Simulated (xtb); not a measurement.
# C2H4FNO (SMILES OC/N=C\F): levels of theory compared

Wanted: a comparison of 3 runs (GFN-FF, GFN2-xTB, GFN0-xTB) of C2H4FNO. 

Program for the calculation: xtb 6.7.1.

4 further runs of the same task are left out: 2 that didn't finish, 2 set aside as unsound or not needed.

## Step 1: The molecule

C2H4FNO: 9 atoms, total charge 0, spin state singlet. SMILES: `OC/N=C\F`. The shape was relaxed beforehand at GFN2-xTB. This is one conformer, not always the lowest.

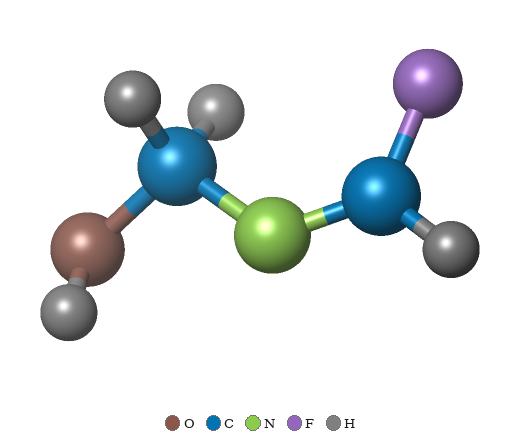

The structure, seen from a chosen angle (oxygen brown, carbon blue, nitrogen green, fluorine purple, hydrogen grey).

## Step 2: Energy and gradient at GFN-FF (run 1)

File input.xyz:

```xyz
9

O     -0.18593000     0.40074000     1.93267500
C     -0.53695100     0.05308000     0.63437700
N      0.56815700     0.27170700    -0.25482900
C      0.72149800    -0.31018600    -1.33235100
F     -0.11568100    -1.24274500    -1.83885500
H      0.32139200     1.22051500     1.89698500
H     -1.37653600     0.67477900     0.27258100
H     -0.86520100    -0.99311800     0.66214500
H      1.55785200    -0.12117100    -1.99002800
```

Run with:

```
$ xtb input.xyz --gfnff --grad > xtb.out 2> xtb.err
```

The program printed:

```text
* xtb version 6.7.1
[...]
         ::                     SUMMARY                     ::
         :::::::::::::::::::::::::::::::::::::::::::::::::::::
         :: total energy              -1.382277786262 Eh    ::
         :: gradient norm              0.073244040473 Eh/a0 ::
         ::.................................................::
         :: bond energy               -1.368981873777 Eh    ::
         :: angle energy               0.004547897057 Eh    ::
         :: torsion energy             0.000607055688 Eh    ::
         :: repulsion energy           0.079108347594 Eh    ::
         :: electrostat energy        -0.095120498359 Eh    ::
         :: dispersion energy         -0.002838157881 Eh    ::
         :: HB energy                 -0.000017509697 Eh    ::
         :: XB energy                  0.000000000000 Eh    ::
         :: bonded atm energy          0.000416953114 Eh    ::
         :: external energy            0.000000000000 Eh    ::
         :: add. restraining           0.000000000000 Eh    ::
         :: total charge               0.000000000000 e     ::
[...]
molecular dipole:
                 x           y           z       tot (Debye)
 q only:        0.091       0.691       0.105       1.792
           -------------------------------------------------
          | TOTAL ENERGY               -1.382277786262 Eh   |
          | GRADIENT NORM               0.073244040473 Eh/α |
           -------------------------------------------------
########################################################################
[WARNING] Runtime exception occurred
-1- gfnff_setup: Could not read topology file.
########################################################################
[...]
```

Standard error:

```text
normal termination of xtb
```

Wall time 0.013 s (1 thread of Arm Neoverse V1, shared host).

## Step 3: Energy and forces at GFN2-xTB (run 2)

File input.xyz:

```xyz
9

O     -0.18593     0.40074     1.93268
C     -0.53695     0.05308     0.63438
N      0.56816     0.27171    -0.25483
C      0.72150    -0.31019    -1.33235
F     -0.11568    -1.24274    -1.83886
H      0.32139     1.22052     1.89698
H     -1.37654     0.67478     0.27258
H     -0.86520    -0.99312     0.66214
H      1.55785    -0.12117    -1.99003
```

Run with:

```
$ xtb input.xyz --grad --json > input.out
```

The program printed:

```text
* xtb version 6.7.1
[...]
          :  # basis functions                  24          :
[...]
          :  # electrons                        30          :
[...]
          :  Hamiltonian                  GFN2-xTB          :
[...]
          :  net charge                          0          :
          :  unpaired electrons                  0          :
[...]
   *** convergence criteria satisfied after 10 iterations ***
[...]
         ::                     SUMMARY                     ::
         :::::::::::::::::::::::::::::::::::::::::::::::::::::
         :: total energy             -18.013349274388 Eh    ::
         :: gradient norm              0.000766176645 Eh/a0 ::
         :: HOMO-LUMO gap              4.412726852348 eV    ::
         ::.................................................::
         :: SCC energy               -18.163626352511 Eh    ::
         :: -> isotropic ES            0.041543360671 Eh    ::
         :: -> anisotropic ES          0.000529839441 Eh    ::
         :: -> anisotropic XC          0.003290088143 Eh    ::
         :: -> dispersion             -0.003670934451 Eh    ::
         :: repulsion energy           0.150277078123 Eh    ::
         :: add. restraining           0.000000000000 Eh    ::
         :: total charge              -0.000000000000 e     ::
         :::::::::::::::::::::::::::::::::::::::::::::::::::::
[...]
        15        2.0000           -0.4284396             -11.6584 (HOMO)
        16                         -0.2662748              -7.2457 (LUMO)
[...]
     #   Z          covCN         q      C6AA      α(0)
     1   8          1.657    -0.426    21.359     6.239
     2   6          3.632     0.163    18.325     6.162
     3   7          1.821    -0.231    26.898     7.685
     4   6          2.646     0.226    23.250     7.888
     5   9          0.785    -0.214    11.386     3.986
     6   1          0.805     0.310     0.693     1.307
     7   1          0.922     0.041     2.435     2.440
     8   1          0.924     0.057     2.234     2.337
     9   1          0.926     0.074     2.038     2.233
[...]
molecular dipole:
                 x           y           z       tot (Debye)
 q only:        0.298       0.589      -0.149
   full:        0.232       0.548      -0.473       1.931
molecular quadrupole (traceless):
[...]
          | TOTAL ENERGY              -18.013349274388 Eh   |
          | GRADIENT NORM               0.000766176645 Eh/α |
          | HOMO-LUMO GAP               4.412726852348 eV   |
           -------------------------------------------------
[...]
```

Standard error:

```text
normal termination of xtb
```

Run time: 0.022 s. Hardware: 1 thread of Arm Neoverse V1, shared host.

## Step 4: Energy and forces at GFN0-xTB (run 3)

File in.coord:

```
$coord angs
    -0.1859300     0.4007400     1.9326750  O
    -0.5369510     0.0530800     0.6343770  C
     0.5681570     0.2717070    -0.2548290  N
     0.7214980    -0.3101860    -1.3323510  C
    -0.1156810    -1.2427450    -1.8388550  F
     0.3213920     1.2205150     1.8969850  H
    -1.3765360     0.6747790     0.2725810  H
    -0.8652010    -0.9931180     0.6621450  H
     1.5578520    -0.1211710    -1.9900280  H
$end
```

Run with:

```
$ xtb in.coord --gfn 0 --grad --wbo | tee xtb.out
```

The program printed:

```text
* xtb version 6.7.1
[...]
          :  # basis functions                  28          :
[...]
          :  # electrons                        30          :
[...]
 Zeroth order Hamiltonian       ...        0 min,  0.000 sec ( 16.622%)
[...]
         ::                     SUMMARY                     ::
         :::::::::::::::::::::::::::::::::::::::::::::::::::::
         :: total energy             -16.526017108795 Eh    ::
         :: gradient norm              0.058212073089 Eh/a0 ::
         :: HOMO-LUMO gap              4.180862126433 eV    ::
         ::.................................................::
         :: H0 energy                -16.528548557824 Eh    ::
         :: repulsion energy           0.156631575701 Eh    ::
         :: electrostat energy        -0.104568459974 Eh    ::
         :: -> Gsolv                   0.000000000000 Eh    ::
         ::    -> Gsasa                0.000000000000 Eh    ::
         ::    -> Gshift               0.000000000000 Eh    ::
         :: dispersion energy         -0.001782804379 Eh    ::
         :: short-range corr.         -0.047748862319 Eh    ::
         :: add. restraining           0.000000000000 Eh    ::
         :: total charge              -0.000000000000 e     ::
         :::::::::::::::::::::::::::::::::::::::::::::::::::::
[...]
        15        2.0000           -0.4151762             -11.2975 (HOMO)
        16                         -0.2615323              -7.1167 (LUMO)
[...]
     #   Z          covCN         q      C6AA      α(0)
     1   8          1.657    -0.551    23.835     6.604
     2   6          3.632     0.535    15.288     5.688
     3   7          1.821    -0.816    46.124    10.100
     4   6          2.646     0.556    19.015     7.111
     5   9          0.785    -0.250    11.814     3.959
     6   1          0.805     0.370     0.543     1.157
     7   1          0.922     0.043     2.408     2.427
     8   1          0.924     0.062     2.176     2.307
     9   1          0.926     0.051     2.306     2.375
[...]
          | TOTAL ENERGY              -16.526017108795 Eh   |
          | GRADIENT NORM               0.058212073089 Eh/α |
          | HOMO-LUMO GAP               4.180862126433 eV   |
           -------------------------------------------------
[...]
```

Standard error:

```text
normal termination of xtb
```

Run time: 0.022 s. Hardware: 1 thread of Arm Neoverse V1, shared host.

## Step 5: All runs side by side

| run | level | energy (Eh) | dipole moment (D) | dispersion energy (kJ/mol) | largest force (eV/Å) | wall time |
| --- | --- | --- | --- | --- | --- | --- |
| 1 | GFN-FF | -1.382278 | 1.79 | -7.45 | 2.260 | 0.013 s |
| 2 | GFN2-xTB | -18.013349 | 1.93 | -9.64 | 0.031 | 0.022 s |
| 3 | GFN0-xTB | -16.526017 | 2.13 | -4.68 | 1.909 | 0.022 s |

## Step 6: Summary of results

| quantity | value |
| --- | --- |
| run 3: total energy | -16.52602 Eh |
| run 3: dipole moment | 2.13 D |
| run 3: HOMO energy | -11.30 eV |
| run 3: LUMO energy | -7.12 eV |
| run 3: HOMO–LUMO gap | 4.18 eV |
| run 3: dispersion energy | -4.68 kJ/mol |
| run 3: largest force on an atom | 1.909 eV/Å |
| run 3: mean polarisability (D4 model) | 41.7 bohr³ |

What this shows: The dipole moment (its size) runs from 1.79 D (GFN-FF) to 2.13 D (GFN0-xTB). Force-field and semi-empirical energies have zeros of their own, so their totals don't compare. All runs together took 0.057 s, the longest 0.022 s.
